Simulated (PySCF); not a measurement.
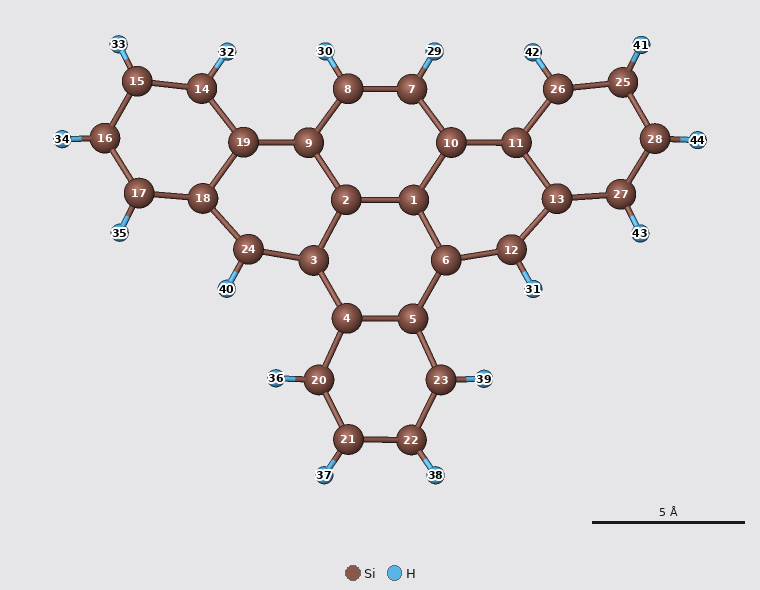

The input geometry (ball-and-stick view, seen on its broad side; atoms are numbered from 1 in the order of the input). Bond lengths as drawn: H–Si 1.49 to 1.50 Å and Si–Si 2.24 to 2.33 Å.

# Si28H16: NMR shielding calculation

System: Si28H16.
Method: GIAO KT3/pcSseg-1 NMR shielding, non-relativistic, gas phase (PySCF 2.14.0).

The geometry comes from this level: GFN2-xTB. Figures and captions count atoms from 1; the log counts them from 0 in places.

Input file:
```
{"job": {"kind": "nmr", "xc": "KT3", "basis": "pcSseg-1", "pop": false}, "charge": 0, "multiplicity": 1}
Si     1.123596    -0.319786    -0.178712
Si    -0.839062     0.813671     0.176928
Si    -2.731195    -0.403057    -0.420759
Si    -2.790888    -2.593071     0.327740
Si    -0.851009    -3.714023    -0.328171
Si     1.016420    -2.566730     0.419197
Si     2.912283     2.883291    -0.289371
Si     1.041118     3.963534     0.288447
Si    -0.933223     3.055234    -0.409994
Si     3.111766     0.718904     0.408604
Si     5.027355    -0.381811    -0.216304
Si     3.099118    -3.353958     0.031947
Si     5.234608    -2.642137     0.256827
Si    -3.135116     6.382952    -0.055373
Si    -4.910158     7.672988     0.415855
Si    -6.721436     6.559855    -0.332419
Si    -6.703548     4.436066     0.404929
Si    -4.906040     3.211650    -0.257582
Si    -2.844913     4.162158     0.215176
Si    -4.577677    -3.905175    -0.167788
Si    -4.754264    -6.087462     0.349762
Si    -2.896281    -7.159449    -0.350704
Si    -1.094076    -5.917193     0.169406
Si    -4.453997     1.006795    -0.032874
Si     9.100735    -0.416708    -0.414020
Si     7.096081     0.475525     0.058362
Si     7.193656    -3.587430    -0.405254
Si     9.040971    -2.541592     0.334788
H      4.162615     3.598364     0.086625
H      1.034627     5.404018    -0.086685
H      3.060123    -4.837663     0.223005
H     -1.811736     7.024439     0.152100
H     -4.784746     9.022975    -0.195638
H     -7.992165     7.243630     0.021376
H     -7.887639     3.614370     0.017810
H     -5.811995    -3.138613     0.150938
H     -6.001861    -6.724379    -0.145692
H     -2.824830    -8.559498     0.141582
H      0.186804    -6.603159    -0.149867
H     -5.719669     0.232512    -0.224773
H     10.205865     0.367147     0.199682
H      6.989326     1.942310    -0.149622
H      7.074338    -5.023656    -0.018202
H     10.268621    -3.299249    -0.020070
```

The first line tells a small driver script what to run in PySCF; the rest is the geometry in Å.

Command:
```bash
OMP_NUM_THREADS=4 python <driver script> task.json out
```

The program's output:
```
start: PBE on a coarse grid of 53559 points
cycle   1  E = -8110.7444749061  dE =  2.376e+00  |g| = 4.042e-01  |ddm| = 7.661e+00
cycle   2  E = -8110.7483733648  dE = -3.898e-03  |g| = 2.889e-01  |ddm| = 1.323e+00
cycle   3  E = -8110.6839982751  dE =  6.438e-02  |g| = 4.065e-01  |ddm| = 1.448e+00
cycle   4  E = -8110.7815803577  dE = -9.758e-02  |g| = 7.451e-02  |ddm| = 9.942e-01
cycle   5  E = -8110.7825318536  dE = -9.515e-04  |g| = 5.920e-02  |ddm| = 2.549e-01
cycle   6  E = -8110.7835089624  dE = -9.771e-04  |g| = 3.850e-02  |ddm| = 1.770e-01
cycle   7  E = -8110.7842107101  dE = -7.017e-04  |g| = 1.016e-02  |ddm| = 9.100e-02
cycle   8  E = -8110.7842398980  dE = -2.919e-05  |g| = 6.716e-03  |ddm| = 3.364e-02
final grid: 392341 points
cycle   9  E = -8179.9917923899  dE = -1.419e-01  |g| = 6.336e-01  |ddm| = 1.230e+00
cycle  10  E = -8179.9981373153  dE = -6.345e-03  |g| = 3.242e-01  |ddm| = 7.981e-01
cycle  11  E = -8179.9369169954  dE =  6.122e-02  |g| = 3.588e-01  |ddm| = 1.170e+00
cycle  12  E = -8180.0133298862  dE = -7.641e-02  |g| = 4.380e-02  |ddm| = 8.604e-01
cycle  13  E = -8180.0138921153  dE = -5.622e-04  |g| = 2.729e-02  |ddm| = 1.333e-01
cycle  14  E = -8180.0142343489  dE = -3.422e-04  |g| = 9.382e-03  |ddm| = 7.306e-02
cycle  15  E = -8180.0142666555  dE = -3.231e-05  |g| = 5.292e-03  |ddm| = 3.078e-02
cycle  16  E = -8180.0142821768  dE = -1.552e-05  |g| = 1.789e-03  |ddm| = 1.416e-02
cycle  17  E = -8180.0142856056  dE = -3.429e-06  |g| = 1.045e-03  |ddm| = 5.938e-03
cycle  18  E = -8180.0142848107  dE =  7.949e-07  |g| = 2.600e-04  |ddm| = 2.700e-03
cycle  19  E = -8180.0142857882  dE = -9.775e-07  |g| = 8.616e-05  |ddm| = 6.689e-04
converged SCF energy = -8180.0142857882

GIAO shielding tensors (ppm)
atom      isotropic    diamagn.    paramagn.     s11        s22        s33       span
  0 Si     155.512     890.544    -735.032     19.614     31.142    415.780    396.167
  1 Si     155.123     890.550    -735.427     19.112     30.841    415.417    396.304
  2 Si     242.858     889.352    -646.494     62.195    214.257    452.122    389.927
  3 Si     195.443     888.276    -692.833    -30.388    153.417    463.300    493.687
  4 Si     195.153     888.280    -693.127    -30.909    153.079    463.289    494.198
  5 Si     242.506     889.380    -646.874     61.945    213.925    451.648    389.704
  6 Si     229.087     887.960    -658.872    -70.583    259.958    497.887    568.470
  7 Si     229.075     887.983    -658.908    -70.733    259.902    498.055    568.788
  8 Si     224.228     890.357    -666.130     23.125    138.545    511.013    487.888
  9 Si     224.154     890.336    -666.183     22.793    138.459    511.209    488.416
 10 Si     186.500     888.624    -702.124    -43.938     58.809    544.630    588.569
 11 Si     220.554     886.473    -665.919    -34.042    188.868    506.836    540.878
 12 Si     192.237     891.668    -699.431    -23.374     54.953    545.131    568.505
 13 Si     178.919     888.282    -709.363   -171.435    184.713    523.480    694.915
 14 Si     290.388     886.753    -596.365     18.690    314.940    537.535    518.846
 15 Si     193.405     885.707    -692.303   -152.456    238.257    494.414    646.870
 16 Si     259.762     886.608    -626.846      5.445    273.961    499.880    494.435
 17 Si     192.544     891.674    -699.130    -22.762     54.976    545.417    568.179
 18 Si     186.589     888.653    -702.064    -43.577     58.816    544.529    588.106
 19 Si     204.749     887.080    -682.331   -113.778    220.004    508.022    621.800
 20 Si     235.409     886.434    -651.026    -62.883    274.078    495.031    557.915
 21 Si     234.798     886.432    -651.634    -63.978    273.573    494.799    558.777
 22 Si     205.022     887.076    -682.054   -113.264    220.395    507.935    621.199
 23 Si     220.719     886.520    -665.801    -33.839    188.892    507.104    540.942
 24 Si     290.418     886.764    -596.346     18.332    315.031    537.892    519.561
 25 Si     178.600     888.286    -709.686   -172.099    184.412    523.487    695.587
 26 Si     259.592     886.606    -627.014      5.024    273.990    499.762    494.737
 27 Si     193.250     885.701    -692.452   -152.907    238.117    494.538    647.445
 28 H       23.284      32.223      -8.939     16.608     24.877     28.369     11.761
 29 H       23.284      32.238      -8.955     16.607     24.877     28.367     11.760
 30 H       23.120      31.731      -8.611     15.967     25.450     27.945     11.978
 31 H       22.829      32.169      -9.339     16.386     24.951     27.151     10.764
 32 H       24.645      28.171      -3.526     19.858     23.523     30.555     10.697
 33 H       23.694      25.925      -2.230     19.086     22.869     29.128     10.042
 34 H       23.978      28.834      -4.856     18.412     24.342     29.180     10.769
 35 H       23.406      31.020      -7.614     17.760     25.035     27.424      9.665
 36 H       24.153      27.853      -3.701     20.380     23.151     28.928      8.548
 37 H       24.148      27.850      -3.702     20.375     23.149     28.919      8.543
 38 H       23.409      31.016      -7.607     17.762     25.036     27.429      9.667
 39 H       23.127      31.731      -8.604     15.973     25.453     27.953     11.979
 40 H       24.649      28.190      -3.541     19.862     23.524     30.560     10.699
 41 H       22.826      32.174      -9.348     16.386     24.948     27.143     10.757
 42 H       23.980      28.842      -4.861     18.419     24.342     29.180     10.761
 43 H       23.697      25.930      -2.233     19.092     22.872     29.127     10.035
```

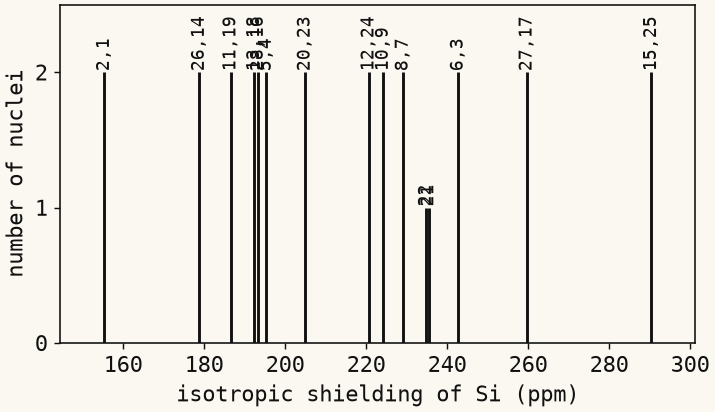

Isotropic shieldings of the silicon nuclei in this fixed geometry, labelled by atom number; shielding grows to the right, so chemical shift grows to the left. The least shielded is Si2 (155.1 ppm), the most shielded Si25 (290.4 ppm).

Key numbers:

| quantity | value |
| --- | --- |
| outcome | converged |
| total energy | −8180.014286 hartree |
| HOMO | −4.92 eV |
| LUMO | −4.16 eV |
| dipole moment | 0.32 D |
| isotropic shielding, Si | 155.1 to 290.4 ppm |
| isotropic shielding, H | 22.8 to 24.6 ppm |
| hardware | 4 CPU threads, shared host |
| wall time | 36 s (CPU time 1.7 min) |
| peak memory | 1.8 GiB |

Hardware: 4 threads of Arm Neoverse V1. The machine was shared with other jobs.
